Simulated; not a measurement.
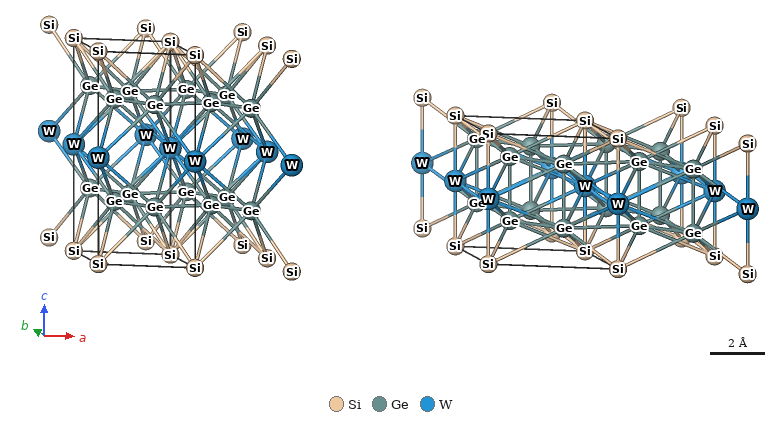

Two geometries of solid SiGe4W (a generated structure, set up in P6/mmm) (coarse preliminary run), drawn at one scale. One is the start of a relaxation, the other its converged end. The picture is a ball-and-stick view of the cell of the calculation, repeated 2 × 2 × 1 with one cell outlined, seen slightly off an axis.

The calculation used DFT PBE, scalar-relativistic, plane waves, PAW. Set-up: plane-wave cutoff 420 eV; k-point mesh 6 × 6 × 2; occupations gaussian; smearing width 0.1 eV; no spin polarisation; cell and atoms relaxed; force threshold 0.04 eV/Å; at most 70 steps.

Question: Which of the two is the end point?

Answer: The right one is the relaxed one. Over 15 accepted moves (19 points after the start) the energy falls by 1111 meV per atom. The largest force component goes from 0.088 to 0.0095 eV/Å. The pressure goes from 30.64 to 0.13 GPa. The line search rejected the trial steps at points 10, 17 of the run, counted from 0. At 2 points the geometry stayed and the basis and grid were re-selected for the new cell (energy shift of 82.8 meV per atom at most each time). The largest moves relative to the cell, 0.023 Å, are those of Ge atoms. Si and W stay in place. The volume changes by +10.3 %, with a = b 3.728 → 4.997 Å (+34.1 %), c 7.969 → 4.893 Å (−38.6 %). Among the contacts that change: Ge–Ge 4.132 → 2.490 Å, Si–W 3.985 → 2.446 Å, Ge–Ge 3.837 → 2.403 Å, Ge–Ge 2.152 → 2.885 Å. New near contacts form: Ge–Ge (3.84 → 2.40 Å), Si–W (3.98 → 2.45 Å). Among the angles between lasting bonds that change: W–Ge–W 80.5° → 106.2°, Ge–Ge–W 138.3° → 157.4°, Ge–Ge–W 68.1° → 62.5°. The space group stays P6/mmm (No. 191).

Limits of the set-up: the k-point mesh may be coarse for a cell with partly filled bands.

The PBE cell relaxation behind this (6 atoms in its input) took 55 s of wall time on one thread of Intel Xeon Gold 6455B (Sapphire Rapids), with a peak memory of 0.45 GiB. Launch command: `dft run input.yaml --threads 1 --pin off --max-ram 2560MiB --backend cpu --events-out ev --progress --plain --runs-dir out`. The host was shared, so the time is rough. The program was a development build.
